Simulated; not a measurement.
# How NaZnH3 (model structure) absorbs and reflects light

Aim: the dielectric function of NaZnH3 (model structure), and the optical constants that follow from it. The cell was made here by substitution or stacking, whether or not such a phase is known. It was built so: All K replaced by Na and Mg replaced by Zn in the Pm-3m structure of KMgH3.

Method: DFT, PBE, plane-wave PAW, default files, scalar-relativistic, independent-particle optical response without local fields.

**1. The structure**

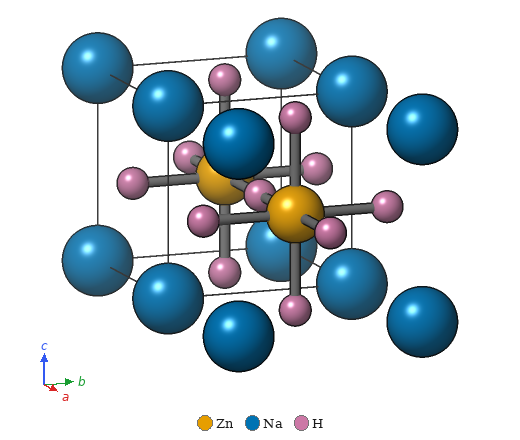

Start, viewed slightly off an axis; zinc orange, sodium blue, hydrogen pink. 2×1×1 cells are drawn. Some periodic images of atoms are drawn too.

**2. Relaxation**

The structure was built or cut out here, so it is relaxed before any spectrum is computed.

This step: DFT, PBE, plane-wave PAW, default files, scalar-relativistic, relaxation.

Input file input.yaml:

```yaml
crystal:
  lattice:
    - [3.56078947, 0.0, 0.0]
    - [0.0, 3.56078947, 0.0]
    - [0.0, 0.0, 3.56078947]
  atoms:
    - { symbol: Zn, position: [0.5, 0.5, 0.5] }
    - { symbol: Na, position: [0.0, 0.0, 0.0] }
    - { symbol: H, position: [0.5, 0.5, 0.0] }
    - { symbol: H, position: [0.5, 0.0, 0.5] }
    - { symbol: H, position: [0.0, 0.5, 0.5] }
kpoints:
  mp_grid: { grid: [6, 6, 6] }
scf:
  occupations: { method: fermi_dirac, width: 0.05 }
hamiltonian:
  xc: pbe
  pseudopotentials: { kind: paw }
output:
  forces: true
  stress: true
relax:
  f_tol: 0.02
  max_steps: 50
  cell: {}
```

Launch:

```sh
dft run input.yaml --threads 2 --pin off --max-ram 5120MiB --backend cpu --events-out ev --progress --plain --runs-dir out
```

Numbers of over 12 decimals in the logs are rounded to 6 here.

The log of the run:

```text
Engine: dft, x86_64-unknown-linux-gnu
Pseudopotentials: kind: paw
Pseudopotential: Zn, paw, valence charge 12, recommended cutoff 420 eV (normal), Zn.paw
Pseudopotential: Na, paw, valence charge 9, recommended cutoff 420 eV (normal), Na.paw
Pseudopotential: H, paw, valence charge 1, recommended cutoff 420 eV (normal), H.paw
Functional definition: PBE
  parameter kappa = 0.804
  parameter beta = 0.066725
  exchange = pbe_x(kappa = kappa, mu = beta*pi^2/3)
  correlation = pbe_c(beta = beta)
Crystal: 5 atoms, lattice volume = 45.148 Å³
Basis set: ecut = 420 eV, 895 PW (Γ), exchange–correlation on 48×48×48 points (8 copies of the dense FFT grid, shifted against one another)
Bands: 17, of which v1, the nominal top of the filled ones, is band 12 counted from 1 (11 counted from 0)
Symmetry: 48 space group operations
Space group: Pm-3m (ITA 221), of the structure as read, at distance tolerance 3.6e-5 Å
k-points: 20 of 216
Non-local potential: Zn, projectors of the file, l = 0: 2, l = 1: 2, l = 2: 3, l = 3: 1
Non-local potential: Na, projectors of the file, l = 0: 3, l = 1: 2, l = 2: 1
Non-local potential: H, projectors of the file, l = 0: 2, l = 1: 1
PAW form: soft (Blöchl's): semilocal exchange-correlation on the pseudo side does not see the compensation charge
PAW one-centre angular grid: Zn, 590 points (default); XC on 64 Gauss nodes
PAW one-centre angular grid: Na, 110 points (default); XC on 64 Gauss nodes
PAW one-centre angular grid: H, 110 points (default); XC on 64 Gauss nodes
Initial density: superposition of atomic densities (neutral atoms: chi_scale 0, normalization atom), corrected by the library's trained network
Initial wavefunctions: pseudopotential atomic-orbital guess
Functional: x = pbe(κ = 0.804, μ = 0.219515), c = pbe(β = 0.066725)
SCF iter   1: F=—  HF=-4853.020621 eV  |F-HF|=—  |Δ(HF+E_count)|=         —  Δρ=4.84e-3  dr2=4.81e-3  ethr=1.77e-3  ⟨swp⟩=6.0  Hψ=1773  notcnv=0
preconditioner: auto → none  [insulator: Δε(μ)=0.245 eV  Ē_g=17.379 eV  σ=0.050 eV  W_gap=0.65  n_scr=6 (ndim 8)  ℏωp=25.9 eV  f_vac=0.000  D(μ)=0.29/eV (n_scr^D=0)  ε∞_Penn≈3.2]
SCF iter   2: F=—  HF=-4853.019600 eV  |F-HF|=—  |Δ(HF+E_count)|=   1.02e-3  Δρ=9.61e-4  dr2=5.86e-4  ethr=2.01e-5  ⟨swp⟩=2.0  Hψ=704  notcnv=0  defer=8
SCF iter   3: F=—  HF=-4853.019530 eV  |F-HF|=—  |Δ(HF+E_count)|=   7.07e-5  Δρ=1.69e-3  dr2=5.67e-4  ethr=2.44e-6  ⟨swp⟩=2.0  Hψ=506  notcnv=0  defer=8
SCF iter   4: F=—  HF=-4853.019421 eV  |F-HF|=—  |Δ(HF+E_count)|=   1.08e-4  Δρ=1.08e-4  dr2=3.54e-6  ethr=2.36e-6  ⟨swp⟩=2.0  Hψ=433  notcnv=0  defer=8
SCF iter   5: F=—  HF=-4853.019383 eV  |F-HF|=—  |Δ(HF+E_count)|=   3.79e-5  Δρ=2.79e-5  dr2=1.43e-7  ethr=1.47e-8  ⟨swp⟩=2.0  Hψ=566  notcnv=0  defer=8
SCF iter   6: F=-4853.019383 eV  HF=-4853.019383 eV  |F-HF|=4.77e-8  |Δ(HF+E_count)|=  4.84e-10  Δρ=1.35e-5  dr2=3.40e-8  ethr=4.17e-10  ⟨swp⟩=4.0  Hψ=1144  notcnv=0
SCF 1 converged in 6 iterations: F = -4853.019383 eV  dr2 = 3.40e-8
  greatest PAW one-centre occupation: 0.999 electrons in one spin orbital (limit 2), on the Na atom at site 1 (counted from 0), in its partial waves of l = 0
relax step   1: F+E_penalty+E_count = -4853.01938320 eV  Δ(F+E_penalty+E_count) = +0.000e0 eV  max|allowed force component| = 9.785e-29 eV/Å  Δτ_max = 0.0000 Å  P = +6.252 GPa  Ω = 45.148 Å³  (6 SCF iters, dr2 threshold 1.00e-7 eV, accepted)
Crystal: 5 atoms, lattice volume = 49.029 Å³
Basis set: ecut = 420 eV, 949 PW (Γ), exchange–correlation on 48×48×48 points (8 copies of the dense FFT grid, shifted against one another)
Initial density: handed on by an earlier stage of this run
Initial wavefunctions: those handed on with the density
iter 1 solved again at ethr=1.32e-4 eV; its pass at ethr=3.10e-3 eV (dr2=3.16e-2 eV) is discarded
SCF iter   1: F=—  HF=-4853.109208 eV  |F-HF|=—  |Δ(HF+E_count)|=         —  Δρ=9.31e-3  dr2=3.33e-2  ethr=1.32e-4  ⟨swp⟩=1.4  Hψ=2297  notcnv=0
preconditioner: auto → none  [insulator: Δε(μ)=0.224 eV  Ē_g=17.136 eV  σ=0.050 eV  W_gap=0.65  n_scr=6 (ndim 8)  ℏωp=24.9 eV  f_vac=0.004  D(μ)=0.31/eV (n_scr^D=0)  ε∞_Penn≈3.1]
SCF iter   2: F=—  HF=-4853.101236 eV  |F-HF|=—  |Δ(HF+E_count)|=   7.97e-3  Δρ=4.26e-3  dr2=5.41e-3  ethr=1.32e-4  ⟨swp⟩=2.6  Hψ=626  notcnv=0
SCF iter   3: F=—  HF=-4853.098073 eV  |F-HF|=—  |Δ(HF+E_count)|=   3.16e-3  Δρ=1.70e-3  dr2=1.12e-3  ethr=2.25e-5  ⟨swp⟩=2.0  Hψ=722  notcnv=0  defer=10
SCF iter   4: F=—  HF=-4853.097766 eV  |F-HF|=—  |Δ(HF+E_count)|=   3.07e-4  Δρ=4.23e-4  dr2=6.95e-5  ethr=4.69e-6  ⟨swp⟩=2.4  Hψ=464  notcnv=0  defer=10
SCF iter   5: F=—  HF=-4853.097819 eV  |F-HF|=—  |Δ(HF+E_count)|=   5.25e-5  Δρ=4.98e-5  dr2=9.73e-7  ethr=2.90e-7  ⟨swp⟩=2.0  Hψ=482  notcnv=0  defer=10
SCF iter   6: F=-4853.097819 eV  HF=-4853.097819 eV  |F-HF|=6.28e-8  |Δ(HF+E_count)|=   6.38e-7  Δρ=1.81e-5  dr2=7.64e-8  ethr=2.08e-9  ⟨swp⟩=4.4  Hψ=1152  notcnv=0
SCF 2 converged in 6 iterations: F = -4853.097819 eV  dr2 = 7.64e-8
relax step   2: F+E_penalty+E_count = -4853.09781912 eV  Δ(F+E_penalty+E_count) = -7.844e-2 eV  max|allowed force component| = 6.689e-30 eV/Å  Δτ_max = 0.0000 Å  P = +0.967 GPa  Ω = 49.029 Å³  energy of the carried Pulay correction = -4.924e-3 eV  (6 SCF iters, dr2 threshold 5.00e-7 eV, accepted)
Crystal: 5 atoms, lattice volume = 49.812 Å³
iter 1 solved again at ethr=4.29e-6 eV; its pass at ethr=3.10e-3 eV (dr2=1.03e-3 eV) is discarded
SCF iter   1: F=—  HF=-4853.099790 eV  |F-HF|=—  |Δ(HF+E_count)|=         —  Δρ=1.66e-3  dr2=1.07e-3  ethr=4.29e-6  ⟨swp⟩=2.0  Hψ=2344  notcnv=0
preconditioner: auto → Resta (q_TF=auto, 2.416 Å⁻¹)  ε∞=3.1  [insulator: Δε(μ)=0.216 eV  Ē_g=16.942 eV  σ=0.050 eV  W_gap=0.64  n_scr=18 (ndim 8)  ℏωp=24.7 eV  f_vac=0.000  D(μ)=0.32/eV (n_scr^D=0)  ε∞_Penn≈3.1]
SCF iter   2: F=—  HF=-4853.099507 eV  |F-HF|=—  |Δ(HF+E_count)|=   2.83e-4  Δρ=5.58e-4  dr2=1.22e-4  ethr=4.29e-6  ⟨swp⟩=2.0  Hψ=492  notcnv=0
SCF iter   3: F=—  HF=-4853.099523 eV  |F-HF|=—  |Δ(HF+E_count)|=   1.54e-5  Δρ=3.56e-4  dr2=5.72e-5  ethr=5.06e-7  ⟨swp⟩=2.0  Hψ=487  notcnv=0
SCF iter   4: F=—  HF=-4853.099507 eV  |F-HF|=—  |Δ(HF+E_count)|=   1.55e-5  Δρ=7.03e-5  dr2=2.24e-6  ethr=2.38e-7  ⟨swp⟩=2.0  Hψ=492  notcnv=0
SCF iter   5: F=-4853.099509 eV  HF=-4853.099509 eV  |F-HF|=1.16e-8  |Δ(HF+E_count)|=   1.45e-6  Δρ=8.79e-6  dr2=5.31e-8  ethr=2.08e-9  ⟨swp⟩=4.8  Hψ=1242  notcnv=0
SCF 3 converged in 5 iterations: F = -4853.099509 eV  dr2 = 5.31e-8
relax step   3: F+E_penalty+E_count = -4853.09950870 eV  Δ(F+E_penalty+E_count) = -1.690e-3 eV  max|allowed force component| = 3.387e-30 eV/Å  Δτ_max = 0.0000 Å  P = +0.122 GPa  Ω = 49.812 Å³  energy of the carried Pulay correction = -5.869e-3 eV  (5 SCF iters, dr2 threshold 5.00e-7 eV, accepted)
[...]
relax step   4: F+E_penalty+E_count = -4853.09941617 eV  Δ(F+E_penalty+E_count) = +9.253e-5 eV  max|allowed force component| = 6.057e-29 eV/Å  Δτ_max = 0.0000 Å  P = +0.003 GPa  Ω = 49.927 Å³  energy of the carried Pulay correction = -6.007e-3 eV  (5 SCF iters, dr2 threshold 3.70e-8 eV, accepted)
[...]
relax step   5: F+E_penalty+E_count = -4853.10659814 eV  Δ(F+E_penalty+E_count) = -7.182e-3 eV  max|allowed force component| = 1.680e-29 eV/Å  Δτ_max = 0.0000 Å  P = +0.088 GPa  Ω = 49.927 Å³  stress off target by 8.79e-2 GPa  SCF on the basis re-selected at this cell (its energy is not comparable with the rows above)  (7 SCF iters)
[...]
relax step   6: F+E_penalty+E_count = -4853.10652641 eV  Δ(F+E_penalty+E_count) = +7.174e-5 eV  max|allowed force component| = 1.320e-29 eV/Å  Δτ_max = 0.0000 Å  P = +0.002 GPa  Ω = 50.012 Å³  energy of the carried Pulay correction = -9.559e-5 eV  (5 SCF iters, dr2 threshold 1.93e-8 eV, accepted)
iter 1 solved again at ethr=3.95e-8 eV; its pass at ethr=3.10e-3 eV (dr2=9.48e-6 eV) is discarded
SCF iter   1: F=—  HF=-4853.106551 eV  |F-HF|=—  |Δ(HF+E_count)|=         —  Δρ=6.36e-6  dr2=3.62e-9  ethr=3.95e-8  ⟨swp⟩=3.0  Hψ=2596  notcnv=0
preconditioner: auto → Resta (q_TF=auto, 2.414 Å⁻¹)  ε∞=3.1  [insulator: Δε(μ)=0.213 eV  Ē_g=16.898 eV  σ=0.050 eV  W_gap=0.63  n_scr=18 (ndim 8)  ℏωp=24.6 eV  f_vac=0.000  D(μ)=0.32/eV (n_scr^D=0)  ε∞_Penn≈3.1]
SCF iter   2: F=—  HF=-4853.106632 eV  |F-HF|=—  |Δ(HF+E_count)|=   8.04e-5  Δρ=7.06e-6  dr2=1.00e-8  ethr=1.51e-11  ⟨swp⟩=2.9  Hψ=761  notcnv=0
SCF iter   3: F=—  HF=-4853.106632 eV  |F-HF|=—  |Δ(HF+E_count)|=   3.81e-9  Δρ=1.82e-6  dr2=2.94e-10  ethr=1.51e-11  ⟨swp⟩=2.0  Hψ=501  notcnv=0
SCF iter   4: F=-4853.106632 eV  HF=-4853.106632 eV  |F-HF|=7.28e-12  |Δ(HF+E_count)|=  8.13e-10  Δρ=1.99e-7  dr2=5.55e-12  ethr=1.00e-12  ⟨swp⟩=2.9  Hψ=1278  notcnv=0
SCF 7 converged in 4 iterations: F = -4853.106632 eV  dr2 = 5.55e-12
relax step   7: F+E_penalty+E_count = -4853.10663171 eV  Δ(F+E_penalty+E_count) = -1.053e-4 eV  max|allowed force component| = 3.391e-29 eV/Å  Δτ_max = 0.0000 Å  P = +0.002 GPa  Ω = 50.012 Å³  stress off target by 1.69e-3 GPa  SCF on the basis re-selected at this cell (its energy is not comparable with the rows above)  (4 SCF iters)
basis re-selected at this cell: Δ(F+E_penalty+E_count) = -1.053e-4 eV, ΔP = -0.000 GPa vs the last step (what re-selecting the basis moved, of the pressure what is left beyond the Pulay correction that the steps carried, after the strain that the cell walked since its last selection, with what the two solves' SCF thresholds leave and, on support functions, any second-order correction that the steps lacked; it is no m [...]
SCF converged after 4 iterations
Free energy (F): -4853.106632 eV
Harris-Foulkes:  -4853.106632 eV  (|F-HF|=7.28e-12)
Internal energy: -4853.103959 eV  (E = F + TS)
E sigma→0 (E₀):  -4853.105295 eV
Entropy (-TS):   -0.002673 eV (-0.535 meV/atom)
Fermi energy:    5.338945 eV
--- Per-component energies (eV) ---
  E_band       = -226.669174
  E_kinetic    = 292.452309
  E_local      = -3118.584462  (includes V_loc(G=0)·N_el)
  E_nonlocal   = 731.164723
  E_hartree    = 1220.756158
  E_xc         = -203.862089
  E_vxc        = -137.915874  (∫ρ·V_xc dr)
  E_paw        = -2090.567351  (= ΣΔE_a)
  E_vpaw       = -435.294281  (= ΣTr[D̂ρ^β])
  E_aug_tail   = -0.003887  (compensation charges beyond the density's cutoff)
  E_ewald      = -1684.459360
  E_smearing   = -0.002673  (= −TS)
  E_closure    = 0.000000  (closes the sum)
  Σ components = -4853.106632   (vs F -4853.106632, Δ=0.00e0)
--- Forces (eV/Å), atoms counted from 1 ---
  atom   1  Zn     0.00000000    -0.00000000     0.00000000
  atom   2  Na    -0.00000000     0.00000000    -0.00000000
  atom   3  H      0.00000000     0.00000000     0.00000000
  atom   4  H      0.00000000     0.00000000     0.00000000
  atom   5  H     -0.00000000     0.00000000     0.00000000
  max |Σ_I F_I| component: 4.08e-29 eV/Å
--- Stress (GPa, compression-positive) ---
        0.001686       0.000000      -0.000000
        0.000000       0.001686       0.000000
        0.000000       0.000000       0.001686
  P = ⅓ Tr σ = 0.0017 GPa (0.017 kbar)
--- Relaxed structure (5 steps of the walk, 5 accepted, 2 SCFs on fresh bases) ---
  F+E_penalty+E_count = -4853.10663171 eV   max|allowed force component| = 3.391e-29 eV/Å   (the final SCF, on the basis selected at the relaxed cell)
  cell:  # Å, volume = 50.0122 Å³
    - [3.684331, 0, 0]
    - [0, 3.684331, 0]
    - [0, 0, 3.684331]
  atoms:
    - { symbol: Zn, position: [0.500000, 0.500000, 0.500000] }
    - { symbol: Na, position: [0, 0, 0] }
    - { symbol: H, position: [0.500000, 0.500000, 0] }
    - { symbol: H, position: [0.500000, 0, 0.500000] }
    - { symbol: H, position: [0, 0.500000, 0.500000] }
```

Elapsed: 5.3 s, on 2 threads of Intel Xeon Platinum 8259CL at 2.50GHz (Skylake/Cascade Lake), shared host; peak memory 0.39 GiB; 9.5 s of CPU time.

Relaxation path:

| step | energy less that of the first step (eV) | largest force component (eV/Å) | pressure (GPa) | volume (Å³) |
| --- | --- | --- | --- | --- |
| 1 | 0.0000 | 0.0000 | 6.25 | 45.15 |
| 2 | -0.0784 | 0.0000 | 0.97 | 49.03 |
| 3 | -0.0801 | 0.0000 | 0.12 | 49.81 |
| 4 | -0.0800 | 0.0000 | 0.00 | 49.93 |
| 5* | -0.0872 | 0.0000 | 0.09 | 49.93 |
| 6 | -0.0871 | 0.0000 | 0.00 | 50.01 |
| 7* | -0.0872 | 0.0000 | 0.00 | 50.01 |

Relaxation steps marked * repeat the geometry before them on a plane-wave basis chosen anew for their cell, so energy and pressure can jump there.

Forces are held to the 48 operations that the run works with; a distortion that breaks them can't arise in this run.

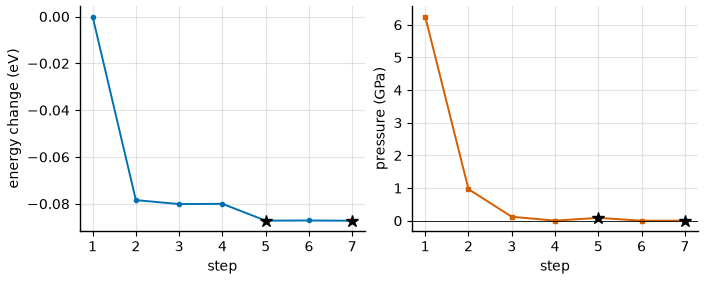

Energy and pressure along the relaxation. Stars mark steps on a basis chosen anew.

```csv
"conventional cell, symmetrised",before,after,change
a (Å),3.561,3.684,+3.5 %
b (Å),3.561,3.684,+3.5 %
c (Å),3.561,3.684,+3.5 %
volume (Å³/atom),9.03,10.00,+10.8 %
```

The relaxation ends with a pressure of 0.00 GPa.

**3. Ground state and bands**

First the ground state: is it a metal or has it a gap?

This step: DFT, PBE, plane-wave PAW, default files, scalar-relativistic, ground state.

Input file input.yaml:

```yaml
crystal:
  lattice:
    - [3.6843312, 0.0, 0.0]
    - [0.0, 3.6843312, 0.0]
    - [0.0, 0.0, 3.6843312]
  atoms:
    - { symbol: Zn, position: [0.5, 0.5, 0.5] }
    - { symbol: Na, position: [0.0, 0.0, 0.0] }
    - { symbol: H, position: [0.5, 0.5, 0.0] }
    - { symbol: H, position: [0.5, 0.0, 0.5] }
    - { symbol: H, position: [0.0, 0.5, 0.5] }
kpoints:
  mp_grid: { grid: [6, 6, 6] }
  band_path:
    path:
      - [[0.0, 0.0, 0.0], [0.0, 0.5, 0.0], [0.5, 0.5, 0.0], [0.0, 0.0, 0.0], [0.5, 0.5, 0.5], [0.0, 0.5, 0.0]]
      - [[0.5, 0.5, 0.0], [0.5, 0.5, 0.5]]
    npoints: 11
scf:
  occupations: { method: fermi_dirac, width: 0.05 }
  n_extra_bands: 9
hamiltonian:
  xc: pbe
  pseudopotentials: { kind: paw }
output:
  forces: true
  stress: true
  populations: true
  write_bands: true
  write_density: true
  write_potential: true
  elf: true
  volumetric_format: npy
```

The log of the run:

```text
[...]
Crystal: 5 atoms, lattice volume = 50.012 Å³
Basis set: ecut = 420 eV, 949 PW (Γ), exchange–correlation on 50×50×50 points (8 copies of the dense FFT grid, shifted against one another)
Bands: 21, of which v1, the nominal top of the filled ones, is band 12 counted from 1 (11 counted from 0)
Symmetry: 48 space group operations
[...]
k-points: 20 of 216
[...]
SCF iter   1: F=—  HF=-4853.107683 eV  |F-HF|=—  |Δ(HF+E_count)|=         —  Δρ=3.71e-3  dr2=3.51e-3  ethr=1.77e-3  ⟨swp⟩=6.0  Hψ=2054  notcnv=0  defer=9
[...]
SCF iter   7: F=-4853.106632 eV  HF=-4853.106632 eV  |F-HF|=1.92e-8  |Δ(HF+E_count)|=   4.29e-7  Δρ=8.64e-6  dr2=1.91e-8  ethr=4.17e-10  ⟨swp⟩=9.8  Hψ=2553  notcnv=0
SCF 1 converged in 7 iterations: F = -4853.106632 eV  dr2 = 1.91e-8
[...]
NSCF: frozen V_eff on 68 k-points
SCF converged after 7 iterations
Free energy (F): -4853.106632 eV
[...]
Internal energy: -4853.103959 eV  (E = F + TS)
E sigma→0 (E₀):  -4853.105295 eV
Entropy (-TS):   -0.002673 eV (-0.535 meV/atom)
Fermi energy:    5.338991 eV
[...]
--- Stress (GPa, compression-positive) ---
        0.001522       0.000000       0.000000
        0.000000       0.001522       0.000000
        0.000000       0.000000       0.001522
  P = ⅓ Tr σ = 0.0015 GPa (0.015 kbar)
--- Band table (eV; the first three rows and the last of 20) ---
  k-point 0: bands = [... 8 lower, -1.8618, -1.8618, 5.0644, 5.0644, 8.7525, 8.7525, 8.7525, 11.8997, ... 5 higher]
  k-point 1: bands = [... 8 lower, -1.8758, -1.8605, 3.5819, 5.1595, 8.9981, 8.9981, 9.3836, 13.3137, ... 5 higher]
  k-point 2: bands = [... 8 lower, -1.9035, -1.8579, 1.2683, 5.3721, 9.6190, 9.6190, 10.2182, 13.8730, ... 5 higher]
  k-point 19: bands = [... 8 lower, -1.8932, 1.0049, 1.0049, 1.0049, 3.8888, 8.9274, 8.9274, 8.9274, ... 5 higher]
--- Löwdin populations: 5 sites ---
  site symbol       q [e]
     0     Zn     10.7465
     1     Na      8.3429
     2      H      1.5749
     3      H      1.5749
     4      H      1.5749
  spilling = 0.007746 (of n_electrons = 24.000000)
```

Run time: 2 s. Hardware: 2 threads; peak memory 0.35 GiB; 3.7 s of CPU time.

The column dr2 measures how far the density is from self-consistency, as an energy; F and HF (Harris–Foulkes) agree once it is small.

Numbers from this step:

| Item | Value |
| --- | --- |
| free energy | -4853.1066 eV |
| Fermi energy | 5.339 eV |
| electrons | 24 |
| symmetry operations | 48 |
| pressure | 0.001522 GPa |
| volume | 50.01 Å³ |
| gap on the path | 0 eV |

There are states at the Fermi level within the smearing, so the occupations stay smeared and the carriers get a Drude term. The cell is left with a pressure of 0.0 GPa after its relaxation.

Electronic bands along the path, in eV, zero at the Fermi level; # counts the bands kept:

| point | #5 | #6 | #7 | #8 | #9 | #10 | #11 | #12 |
| --- | --- | --- | --- | --- | --- | --- | --- | --- |
| Γ | -7.20 | -7.20 | -0.28 | -0.28 | 3.41 | 3.41 | 3.41 | 6.56 |
| X | -7.20 | -6.63 | -5.67 | 0.15 | 4.72 | 4.72 | 5.51 | 7.44 |
| M | -7.24 | -5.13 | -4.86 | -4.86 | 2.12 | 5.15 | 6.39 | 7.46 |
| Γ | -7.20 | -7.20 | -0.28 | -0.28 | 3.41 | 3.41 | 3.41 | 6.56 |
| R | -7.23 | -4.33 | -4.33 | -4.33 | -1.45 | 3.59 | 3.59 | 3.59 |
| X | -7.20 | -6.63 | -5.67 | 0.15 | 4.72 | 4.72 | 5.51 | 7.44 |
| jump to M | -7.24 | -5.13 | -4.86 | -4.86 | 2.12 | 5.15 | 6.39 | 7.46 |
| R | -7.23 | -4.33 | -4.33 | -4.33 | -1.45 | 3.59 | 3.59 | 3.59 |

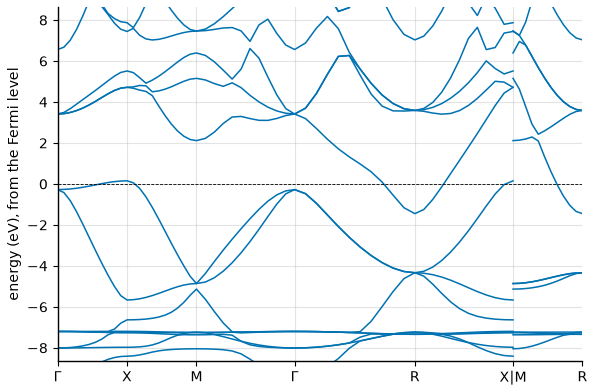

Electronic bands along the path.

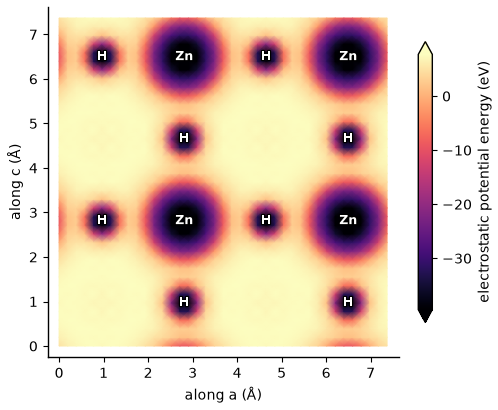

Electrostatic potential energy in the ac plane at fractional y = 0.500, with atoms of Zn and H within 0.2 Å of it. With pseudopotentials it is smooth inside the atoms' cores, unlike the true potential. The map starts off the cell's origin, so that atoms lie inside it.

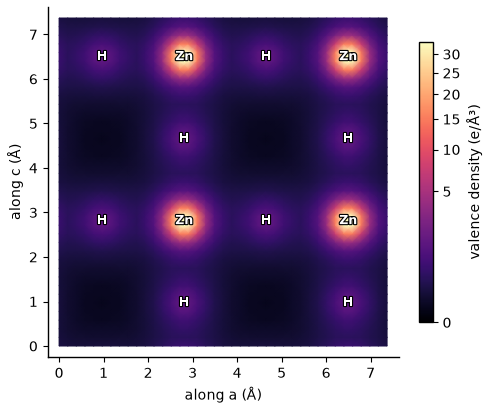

Valence density in the ac plane at fractional y = 0.500, with atoms of Zn and H within 0.2 Å of it. It is the smooth field of the valence electrons, not physical close to the nuclei. The map starts off the cell's origin, so that atoms lie inside it. The colour scale is stretched toward low values.

[end of part 1 of 2]

[Logs are printed without paths, hosts, clocks, repeated set-up lines and the standing remarks that a program may print on its own settings, such as how far it seeks lower states.]

[Hosts, paths, dates, database ids (printed as entryN), source tags and the programs' standing remarks are cut or masked in the printed files.]
